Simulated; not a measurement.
## Run report: SiHS2 (charge −1), molecular dynamics (part 1 of 3)

System: SiHS2, charge −1.
Method: RKS B3LYP-D4/def2-TZVP.

It belongs to a series of runs on one base structure; here: dynamics from the highest image of the converged band. Figures and captions count atoms from 1; the log counts them from 0 in places.

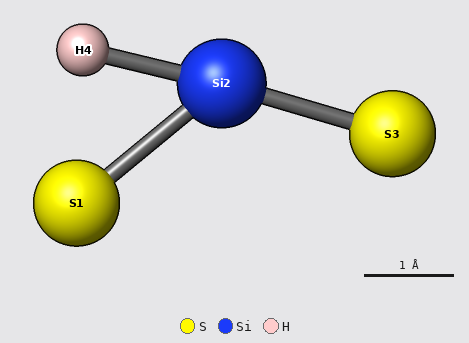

Figure 1. The structure as given in the input (ball-and-stick view, seen on its broad side; atoms are numbered from 1 in the order of the input).

## Input file
```yaml
crystal:
  periodic: [false, false, false]
  atoms:
    - { symbol: S, position_ang: [-1.589937, -0.377497, -0.105295] }
    - { symbol: Si, position_ang: [0.45438, 0.208443, -0.040706] }
    - { symbol: S, position_ang: [1.921877, -0.878304, 0.818971] }
    - { symbol: H, position_ang: [-0.786319, 1.047359, -0.67298] }
total_charge: -1
basis:
  gaussian: { orbitals: def2-TZVP }
hamiltonian:
  xc: b3lyp
  dispersion: d4
md:
  timestep: 0.5
  n_steps: 200
  ensemble: nve
  temperature: 100.0
  initial_velocities: maxwell_boltzmann
  seed: 10953
```

Launched with:
```bash
dft run input.yaml --threads 2 --pin off --max-ram 3072MiB --backend cpu --events-out ev --progress --plain --runs-dir out
```

## Output
```
Engine: dft, aarch64-unknown-linux-gnu
Functional definition: B3LYP
  parameter a0 = 0.2
  parameter ax = 0.72
  parameter ac = 0.81
  exchange = (1 - a0 - ax)*slater_x + ax*b88_x + a0*exact_x
  correlation = (1 - ac)*vwn_rpa_c + ac*lyp_c
847 factors; their error is unknown
mean field evaluation 1: about -29567.9640 eV, gradient 1.1e1 eV
mean field evaluation 2: about -29567.1391 eV, gradient 2.0e1 eV
mean field evaluation 4: about -29568.3315 eV, gradient 1.9e0 eV
mean field evaluation 8: about -29568.3432 eV, gradient 4.0e-2 eV
mean field evaluation 16: about -29568.4057 eV, gradient 1.9e-5 eV
mean field -29568.40567756 eV, -1086.6188664652 hartree, gradient 1.9e-5 eV, S^2 0.000000; 0 other end points of the search recorded, 0 dependent functions left out
the calculation of the forces begins
reference -29568.40589428 eV, -1086.6188744296 hartree; 24, 24 occupied and 93, 93 virtual orbitals, 847 factors
md step     0: t =     0.00 fs  T =   100.0 K  F+E_penalty+E_count = -29568.63858067 eV  E_kin = 0.025852 eV  conserved = -29568.61272867 eV  (27 SCF iters)
these checks for a lower state are left out or cut short: starts, cluster_reference, orbital_swaps, neighbouring_geometries, increment
847 factors; their error is unknown
mean field -29568.40589296 eV, -1086.6188743808 hartree, gradient 1.5e-5 eV, S^2 0.000000; 0 other end points of the search recorded, 0 dependent functions left out
the calculation of the forces begins
reference -29568.40610979 eV, -1086.6188823493 hartree; 24, 24 occupied and 93, 93 virtual orbitals, 847 factors
md step     1: t =     0.50 fs  T =   100.8 K  F+E_penalty+E_count = -29568.63877915 eV  E_kin = 0.026051 eV  conserved = -29568.61272792 eV  (31 SCF iters)
[... from here on the SCF iterations and repeated set-up lines of each step are left out, up to the last step ...]
md step     2: t =     1.00 fs  T =   102.8 K  F+E_penalty+E_count = -29568.63930274 eV  E_kin = 0.026578 eV  conserved = -29568.61272518 eV  (31 SCF iters)
md step     3: t =     1.50 fs  T =   106.3 K  F+E_penalty+E_count = -29568.64019610 eV  E_kin = 0.027476 eV  conserved = -29568.61272036 eV  (31 SCF iters)
md step     4: t =     2.00 fs  T =   111.5 K  F+E_penalty+E_count = -29568.64153716 eV  E_kin = 0.028824 eV  conserved = -29568.61271334 eV  (31 SCF iters)
md step     5: t =     2.50 fs  T =   118.9 K  F+E_penalty+E_count = -29568.64343948 eV  E_kin = 0.030736 eV  conserved = -29568.61270392 eV  (31 SCF iters)
md step     6: t =     3.00 fs  T =   129.1 K  F+E_penalty+E_count = -29568.64605553 eV  E_kin = 0.033364 eV  conserved = -29568.61269178 eV  (31 SCF iters)
md step     7: t =     3.50 fs  T =   142.8 K  F+E_penalty+E_count = -29568.64958139 eV  E_kin = 0.036905 eV  conserved = -29568.61267658 eV  (31 SCF iters)
md step     8: t =     4.00 fs  T =   160.9 K  F+E_penalty+E_count = -29568.65426298 eV  E_kin = 0.041605 eV  conserved = -29568.61265783 eV  (31 SCF iters)
md step     9: t =     4.50 fs  T =   184.8 K  F+E_penalty+E_count = -29568.66040418 eV  E_kin = 0.047769 eV  conserved = -29568.61263492 eV  (30 SCF iters)
md step    10: t =     5.00 fs  T =   215.7 K  F+E_penalty+E_count = -29568.66837720 eV  E_kin = 0.055770 eV  conserved = -29568.61260712 eV  (30 SCF iters)
md step    11: t =     5.50 fs  T =   255.5 K  F+E_penalty+E_count = -29568.67863515 eV  E_kin = 0.066062 eV  conserved = -29568.61257358 eV  (31 SCF iters)
md step    12: t =     6.00 fs  T =   306.3 K  F+E_penalty+E_count = -29568.69172657 eV  E_kin = 0.079193 eV  conserved = -29568.61253343 eV  (30 SCF iters, 3 dispersion substeps)
md step    13: t =     6.50 fs  T =   370.7 K  F+E_penalty+E_count = -29568.70831096 eV  E_kin = 0.095825 eV  conserved = -29568.61248598 eV  (30 SCF iters, 3 dispersion substeps)
md step    14: t =     7.00 fs  T =   451.6 K  F+E_penalty+E_count = -29568.72917323 eV  E_kin = 0.116742 eV  conserved = -29568.61243088 eV  (30 SCF iters, 3 dispersion substeps)
md step    15: t =     7.50 fs  T =   552.6 K  F+E_penalty+E_count = -29568.75523404 eV  E_kin = 0.142866 eV  conserved = -29568.61236830 eV  (31 SCF iters, 3 dispersion substeps)
md step    16: t =     8.00 fs  T =   677.9 K  F+E_penalty+E_count = -29568.78755192 eV  E_kin = 0.175252 eV  conserved = -29568.61229943 eV  (31 SCF iters, 3 dispersion substeps)
md step    17: t =     8.50 fs  T =   832.0 K  F+E_penalty+E_count = -29568.82731146 eV  E_kin = 0.215085 eV  conserved = -29568.61222693 eV  (27 SCF iters, 3 dispersion substeps)
md step    18: t =     9.00 fs  T =  1019.8 K  F+E_penalty+E_count = -29568.87579052 eV  E_kin = 0.263635 eV  conserved = -29568.61215531 eV  (31 SCF iters, 3 dispersion substeps)
md step    19: t =     9.50 fs  T =  1246.4 K  F+E_penalty+E_count = -29568.93429964 eV  E_kin = 0.322208 eV  conserved = -29568.61209153 eV  (32 SCF iters, 3 dispersion substeps)
md step    20: t =    10.00 fs  T =  1516.5 K  F+E_penalty+E_count = -29569.00408617 eV  E_kin = 0.392041 eV  conserved = -29568.61204513 eV  (32 SCF iters, 3 dispersion substeps)
md step    21: t =    10.50 fs  T =  1834.2 K  F+E_penalty+E_count = -29569.08619992 eV  E_kin = 0.474172 eV  conserved = -29568.61202835 eV  (32 SCF iters, 3 dispersion substeps)
md step    22: t =    11.00 fs  T =  2202.0 K  F+E_penalty+E_count = -29569.18132135 eV  E_kin = 0.569266 eV  conserved = -29568.61205487 eV  (31 SCF iters, 3 dispersion substeps)
md step    23: t =    11.50 fs  T =  2620.4 K  F+E_penalty+E_count = -29569.28956458 eV  E_kin = 0.677426 eV  conserved = -29568.61213867 eV  (31 SCF iters, 3 dispersion substeps)
md step    24: t =    12.00 fs  T =  3086.7 K  F+E_penalty+E_count = -29569.41027428 eV  E_kin = 0.797983 eV  conserved = -29568.61229144 eV  (32 SCF iters, 3 dispersion substeps)
md step    25: t =    12.50 fs  T =  3594.8 K  F+E_penalty+E_count = -29569.54185146 eV  E_kin = 0.929333 eV  conserved = -29568.61251880 eV  (31 SCF iters, 3 dispersion substeps)
md step    26: t =    13.00 fs  T =  4134.5 K  F+E_penalty+E_count = -29569.68166025 eV  E_kin = 1.068843 eV  conserved = -29568.61281705 eV  (31 SCF iters, 3 dispersion substeps)
md step    27: t =    13.50 fs  T =  4691.7 K  F+E_penalty+E_count = -29569.82606307 eV  E_kin = 1.212891 eV  conserved = -29568.61317207 eV  (31 SCF iters, 3 dispersion substeps)
md step    28: t =    14.00 fs  T =  5249.3 K  F+E_penalty+E_count = -29569.97060418 eV  E_kin = 1.357044 eV  conserved = -29568.61356042 eV  (31 SCF iters, 5 dispersion substeps)
md step    29: t =    14.50 fs  T =  5788.2 K  F+E_penalty+E_count = -29570.11032978 eV  E_kin = 1.496377 eV  conserved = -29568.61395287 eV  (31 SCF iters, 5 dispersion substeps)
md step    30: t =    15.00 fs  T =  6289.2 K  F+E_penalty+E_count = -29570.24019687 eV  E_kin = 1.625878 eV  conserved = -29568.61431934 eV  (30 SCF iters, 5 dispersion substeps)
md step    31: t =    15.50 fs  T =  6734.0 K  F+E_penalty+E_count = -29570.35550018 eV  E_kin = 1.740866 eV  conserved = -29568.61463417 eV  (27 SCF iters, 5 dispersion substeps)
md step    32: t =    16.00 fs  T =  7107.3 K  F+E_penalty+E_count = -29570.45224676 eV  E_kin = 1.837369 eV  conserved = -29568.61487770 eV  (27 SCF iters, 5 dispersion substeps)
md step    33: t =    16.50 fs  T =  7397.5 K  F+E_penalty+E_count = -29570.52743782 eV  E_kin = 1.912399 eV  conserved = -29568.61503882 eV  (27 SCF iters, 5 dispersion substeps)
md step    34: t =    17.00 fs  T =  7597.5 K  F+E_penalty+E_count = -29570.57923242 eV  E_kin = 1.964118 eV  conserved = -29568.61511492 eV  (27 SCF iters, 5 dispersion substeps)
md step    35: t =    17.50 fs  T =  7704.9 K  F+E_penalty+E_count = -29570.60698495 eV  E_kin = 1.991874 eV  conserved = -29568.61511103 eV  (28 SCF iters, 5 dispersion substeps)
md step    36: t =    18.00 fs  T =  7721.4 K  F+E_penalty+E_count = -29570.61117804 eV  E_kin = 1.996140 eV  conserved = -29568.61503829 eV  (27 SCF iters, 5 dispersion substeps)
md step    37: t =    18.50 fs  T =  7652.6 K  F+E_penalty+E_count = -29570.59327144 eV  E_kin = 1.978359 eV  conserved = -29568.61491279 eV  (27 SCF iters, 5 dispersion substeps)
md step    38: t =    19.00 fs  T =  7507.1 K  F+E_penalty+E_count = -29570.55547828 eV  E_kin = 1.940726 eV  conserved = -29568.61475215 eV  (27 SCF iters, 5 dispersion substeps)
md step    39: t =    19.50 fs  T =  7295.0 K  F+E_penalty+E_count = -29570.50047345 eV  E_kin = 1.885900 eV  conserved = -29568.61457326 eV  (27 SCF iters, 5 dispersion substeps)
md step    40: t =    20.00 fs  T =  7027.1 K  F+E_penalty+E_count = -29570.43102745 eV  E_kin = 1.816640 eV  conserved = -29568.61438764 eV  (27 SCF iters, 5 dispersion substeps)
md step    41: t =    20.50 fs  T =  6713.0 K  F+E_penalty+E_count = -29570.34965140 eV  E_kin = 1.735453 eV  conserved = -29568.61419827 eV  (27 SCF iters, 5 dispersion substeps)
md step    42: t =    21.00 fs  T =  6361.2 K  F+E_penalty+E_count = -29570.25851180 eV  E_kin = 1.644509 eV  conserved = -29568.61400253 eV  (27 SCF iters, 5 dispersion substeps)
md step    43: t =    21.50 fs  T =  5980.1 K  F+E_penalty+E_count = -29570.15977212 eV  E_kin = 1.545969 eV  conserved = -29568.61380309 eV  (29 SCF iters, 5 dispersion substeps)
md step    44: t =    22.00 fs  T =  5579.2 K  F+E_penalty+E_count = -29570.05594052 eV  E_kin = 1.442330 eV  conserved = -29568.61361097 eV  (29 SCF iters, 5 dispersion substeps)
md step    45: t =    22.50 fs  T =  5169.1 K  F+E_penalty+E_count = -29569.94976057 eV  E_kin = 1.336325 eV  conserved = -29568.61343562 eV  (30 SCF iters, 5 dispersion substeps)
md step    46: t =    23.00 fs  T =  4760.2 K  F+E_penalty+E_count = -29569.84387838 eV  E_kin = 1.230599 eV  conserved = -29568.61327987 eV  (30 SCF iters, 5 dispersion substeps)
md step    47: t =    23.50 fs  T =  4361.4 K  F+E_penalty+E_count = -29569.74065096 eV  E_kin = 1.127509 eV  conserved = -29568.61314196 eV  (31 SCF iters, 5 dispersion substeps)
md step    48: t =    24.00 fs  T =  3980.8 K  F+E_penalty+E_count = -29569.64212761 eV  E_kin = 1.029109 eV  conserved = -29568.61301851 eV  (31 SCF iters, 5 dispersion substeps)
md step    49: t =    24.50 fs  T =  3625.2 K  F+E_penalty+E_count = -29569.55010085 eV  E_kin = 0.937194 eV  conserved = -29568.61290663 eV  (31 SCF iters, 5 dispersion substeps)
md step    50: t =    25.00 fs  T =  3300.9 K  F+E_penalty+E_count = -29569.46615405 eV  E_kin = 0.853349 eV  conserved = -29568.61280522 eV  (31 SCF iters, 5 dispersion substeps)
md step    51: t =    25.50 fs  T =  3013.1 K  F+E_penalty+E_count = -29569.39167274 eV  E_kin = 0.778957 eV  conserved = -29568.61271526 eV  (30 SCF iters, 5 dispersion substeps)
md step    52: t =    26.00 fs  T =  2766.4 K  F+E_penalty+E_count = -29569.32780321 eV  E_kin = 0.715162 eV  conserved = -29568.61264095 eV  (30 SCF iters, 5 dispersion substeps)
md step    53: t =    26.50 fs  T =  2563.6 K  F+E_penalty+E_count = -29569.27534032 eV  E_kin = 0.662751 eV  conserved = -29568.61258973 eV  (31 SCF iters, 5 dispersion substeps)
md step    54: t =    27.00 fs  T =  2406.0 K  F+E_penalty+E_count = -29569.23456749 eV  E_kin = 0.621998 eV  conserved = -29568.61256973 eV  (31 SCF iters, 5 dispersion substeps)
md step    55: t =    27.50 fs  T =  2292.5 K  F+E_penalty+E_count = -29569.20524655 eV  E_kin = 0.592662 eV  conserved = -29568.61258416 eV  (28 SCF iters, 5 dispersion substeps)
md step    56: t =    28.00 fs  T =  2222.4 K  F+E_penalty+E_count = -29569.18717612 eV  E_kin = 0.574543 eV  conserved = -29568.61263304 eV  (31 SCF iters, 5 dispersion substeps)
md step    57: t =    28.50 fs  T =  2197.5 K  F+E_penalty+E_count = -29569.18084053 eV  E_kin = 0.568101 eV  conserved = -29568.61273949 eV  (32 SCF iters, 5 dispersion substeps)
md step    58: t =    29.00 fs  T =  2217.3 K  F+E_penalty+E_count = -29569.18615534 eV  E_kin = 0.573206 eV  conserved = -29568.61294942 eV  (31 SCF iters, 5 dispersion substeps)
md step    59: t =    29.50 fs  T =  2271.0 K  F+E_penalty+E_count = -29569.20038788 eV  E_kin = 0.587091 eV  conserved = -29568.61329708 eV  (31 SCF iters, 5 dispersion substeps)
md step    60: t =    30.00 fs  T =  2337.4 K  F+E_penalty+E_count = -29569.21805616 eV  E_kin = 0.604261 eV  conserved = -29568.61379528 eV  (31 SCF iters, 5 dispersion substeps)
md step    61: t =    30.50 fs  T =  2387.9 K  F+E_penalty+E_count = -29569.23175368 eV  E_kin = 0.617321 eV  conserved = -29568.61443273 eV  (31 SCF iters, 5 dispersion substeps)
md step    62: t =    31.00 fs  T =  2388.9 K  F+E_penalty+E_count = -29569.23274061 eV  E_kin = 0.617591 eV  conserved = -29568.61514965 eV  (32 SCF iters, 5 dispersion substeps)
md step    63: t =    31.50 fs  T =  2306.0 K  F+E_penalty+E_count = -29569.21195290 eV  E_kin = 0.596155 eV  conserved = -29568.61579821 eV  (32 SCF iters, 5 dispersion substeps)
md step    64: t =    32.00 fs  T =  2112.9 K  F+E_penalty+E_count = -29569.16233147 eV  E_kin = 0.546226 eV  conserved = -29568.61610533 eV  (30 SCF iters, 5 dispersion substeps)
md step    65: t =    32.50 fs  T =  1807.5 K  F+E_penalty+E_count = -29569.08296017 eV  E_kin = 0.467269 eV  conserved = -29568.61569149 eV  (30 SCF iters, 5 dispersion substeps)
md step    66: t =    33.00 fs  T =  1432.2 K  F+E_penalty+E_count = -29568.98448110 eV  E_kin = 0.370245 eV  conserved = -29568.61423650 eV  (30 SCF iters, 5 dispersion substeps)
md step    67: t =    33.50 fs  T =  1087.9 K  F+E_penalty+E_count = -29568.89307085 eV  E_kin = 0.281232 eV  conserved = -29568.61183921 eV  (29 SCF iters, 5 dispersion substeps)
md step    68: t =    34.00 fs  T =   922.3 K  F+E_penalty+E_count = -29568.84779321 eV  E_kin = 0.238440 eV  conserved = -29568.60935330 eV  (28 SCF iters, 5 dispersion substeps)
md step    69: t =    34.50 fs  T =  1079.3 K  F+E_penalty+E_count = -29568.88717507 eV  E_kin = 0.279010 eV  conserved = -29568.60816519 eV  (29 SCF iters, 5 dispersion substeps)
md step    70: t =    35.00 fs  T =  1624.1 K  F+E_penalty+E_count = -29569.02905836 eV  E_kin = 0.419854 eV  conserved = -29568.60920413 eV  (28 SCF iters, 5 dispersion substeps)
md step    71: t =    35.50 fs  T =  2497.7 K  F+E_penalty+E_count = -29569.25775656 eV  E_kin = 0.645696 eV  conserved = -29568.61206023 eV  (28 SCF iters, 5 dispersion substeps)
md step    72: t =    36.00 fs  T =  3539.0 K  F+E_penalty+E_count = -29569.53021173 eV  E_kin = 0.914910 eV  conserved = -29568.61530190 eV  (28 SCF iters, 5 dispersion substeps)
md step    73: t =    36.50 fs  T =  4560.3 K  F+E_penalty+E_count = -29569.79655879 eV  E_kin = 1.178928 eV  conserved = -29568.61763086 eV  (27 SCF iters, 5 dispersion substeps)
md step    74: t =    37.00 fs  T =  5417.9 K  F+E_penalty+E_count = -29570.01922451 eV  E_kin = 1.400626 eV  conserved = -29568.61859826 eV  (27 SCF iters, 5 dispersion substeps)
md step    75: t =    37.50 fs  T =  6041.3 K  F+E_penalty+E_count = -29570.18024899 eV  E_kin = 1.561787 eV  conserved = -29568.61846228 eV  (27 SCF iters, 5 dispersion substeps)
md step    76: t =    38.00 fs  T =  6423.2 K  F+E_penalty+E_count = -29570.27825429 eV  E_kin = 1.660537 eV  conserved = -29568.61771694 eV  (27 SCF iters, 5 dispersion substeps)
md step    77: t =    38.50 fs  T =  6594.5 K  F+E_penalty+E_count = -29570.32157893 eV  E_kin = 1.704805 eV  conserved = -29568.61677371 eV  (27 SCF iters, 5 dispersion substeps)
md step    78: t =    39.00 fs  T =  6601.3 K  F+E_penalty+E_count = -29570.32244540 eV  E_kin = 1.706578 eV  conserved = -29568.61586780 eV  (27 SCF iters, 5 dispersion substeps)
md step    79: t =    39.50 fs  T =  6494.4 K  F+E_penalty+E_count = -29570.29401111 eV  E_kin = 1.678922 eV  conserved = -29568.61508866 eV  (27 SCF iters, 5 dispersion substeps)
md step    80: t =    40.00 fs  T =  6320.7 K  F+E_penalty+E_count = -29570.24857903 eV  E_kin = 1.634025 eV  conserved = -29568.61455435 eV  (27 SCF iters, 5 dispersion substeps)
md step    81: t =    40.50 fs  T =  6094.6 K  F+E_penalty+E_count = -29570.18982887 eV  E_kin = 1.575588 eV  conserved = -29568.61424074 eV  (27 SCF iters, 5 dispersion substeps)
md step    82: t =    41.00 fs  T =  5813.6 K  F+E_penalty+E_count = -29570.11676673 eV  E_kin = 1.502945 eV  conserved = -29568.61382212 eV  (27 SCF iters, 5 dispersion substeps)
md step    83: t =    41.50 fs  T =  5503.3 K  F+E_penalty+E_count = -29570.03623016 eV  E_kin = 1.422710 eV  conserved = -29568.61352023 eV  (27 SCF iters, 5 dispersion substeps)
md step    84: t =    42.00 fs  T =  5186.0 K  F+E_penalty+E_count = -29569.95401369 eV  E_kin = 1.340696 eV  conserved = -29568.61331783 eV  (27 SCF iters, 5 dispersion substeps)
md step    85: t =    42.50 fs  T =  4873.9 K  F+E_penalty+E_count = -29569.87318327 eV  E_kin = 1.260009 eV  conserved = -29568.61317429 eV  (27 SCF iters, 5 dispersion substeps)
md step    86: t =    43.00 fs  T =  4574.1 K  F+E_penalty+E_count = -29569.79556834 eV  E_kin = 1.182499 eV  conserved = -29568.61306979 eV  (27 SCF iters, 5 dispersion substeps)
md step    87: t =    43.50 fs  T =  4291.3 K  F+E_penalty+E_count = -29569.72237895 eV  E_kin = 1.109386 eV  conserved = -29568.61299291 eV  (27 SCF iters, 5 dispersion substeps)
md step    88: t =    44.00 fs  T =  4028.7 K  F+E_penalty+E_count = -29569.65444675 eV  E_kin = 1.041511 eV  conserved = -29568.61293604 eV  (28 SCF iters, 5 dispersion substeps)
md step    89: t =    44.50 fs  T =  3788.7 K  F+E_penalty+E_count = -29569.59235110 eV  E_kin = 0.979457 eV  conserved = -29568.61289375 eV  (28 SCF iters, 5 dispersion substeps)
md step    90: t =    45.00 fs  T =  3572.8 K  F+E_penalty+E_count = -29569.53650003 eV  E_kin = 0.923638 eV  conserved = -29568.61286199 eV  (28 SCF iters, 5 dispersion substeps)
md step    91: t =    45.50 fs  T =  3382.1 K  F+E_penalty+E_count = -29569.48718754 eV  E_kin = 0.874350 eV  conserved = -29568.61283780 eV  (28 SCF iters, 5 dispersion substeps)
md step    92: t =    46.00 fs  T =  3217.6 K  F+E_penalty+E_count = -29569.44463568 eV  E_kin = 0.831817 eV  conserved = -29568.61281888 eV  (28 SCF iters, 5 dispersion substeps)
md step    93: t =    46.50 fs  T =  3079.9 K  F+E_penalty+E_count = -29569.40902593 eV  E_kin = 0.796222 eV  conserved = -29568.61280360 eV  (28 SCF iters, 5 dispersion substeps)
md step    94: t =    47.00 fs  T =  2969.7 K  F+E_penalty+E_count = -29569.38052253 eV  E_kin = 0.767732 eV  conserved = -29568.61279056 eV  (26 SCF iters, 5 dispersion substeps)
md step    95: t =    47.50 fs  T =  2887.6 K  F+E_penalty+E_count = -29569.35929120 eV  E_kin = 0.746512 eV  conserved = -29568.61277871 eV  (28 SCF iters, 5 dispersion substeps)
md step    96: t =    48.00 fs  T =  2834.4 K  F+E_penalty+E_count = -29569.34551383 eV  E_kin = 0.732747 eV  conserved = -29568.61276723 eV  (28 SCF iters, 5 dispersion substeps)
md step    97: t =    48.50 fs  T =  2810.8 K  F+E_penalty+E_count = -29569.33940017 eV  E_kin = 0.726645 eV  conserved = -29568.61275532 eV  (28 SCF iters, 5 dispersion substeps)
md step    98: t =    49.00 fs  T =  2817.8 K  F+E_penalty+E_count = -29569.34119798 eV  E_kin = 0.728455 eV  conserved = -29568.61274257 eV  (28 SCF iters, 5 dispersion substeps)
md step    99: t =    49.50 fs  T =  2856.5 K  F+E_penalty+E_count = -29569.35120009 eV  E_kin = 0.738471 eV  conserved = -29568.61272888 eV  (28 SCF iters, 5 dispersion substeps)
md step   100: t =    50.00 fs  T =  2928.3 K  F+E_penalty+E_count = -29569.36974612 eV  E_kin = 0.757031 eV  conserved = -29568.61271478 eV  (28 SCF iters, 5 dispersion substeps)
md step   101: t =    50.50 fs  T =  3034.6 K  F+E_penalty+E_count = -29569.39721439 eV  E_kin = 0.784512 eV  conserved = -29568.61270209 eV  (30 SCF iters, 5 dispersion substeps)
md step   102: t =    51.00 fs  T =  3176.9 K  F+E_penalty+E_count = -29569.43399376 eV  E_kin = 0.821299 eV  conserved = -29568.61269491 eV  (29 SCF iters, 5 dispersion substeps)
md step   103: t =    51.50 fs  T =  3356.5 K  F+E_penalty+E_count = -29569.48041413 eV  E_kin = 0.867712 eV  conserved = -29568.61270166 eV  (30 SCF iters, 5 dispersion substeps)
```

Cost: the B3LYP-D4/def2-TZVP dynamics run behind this (4 atoms in its input) took 4.6 min of wall time on 2 threads of Arm Neoverse V2, with a peak memory of 0.22 GiB. The host was shared, so the time is rough. The program was a development build.
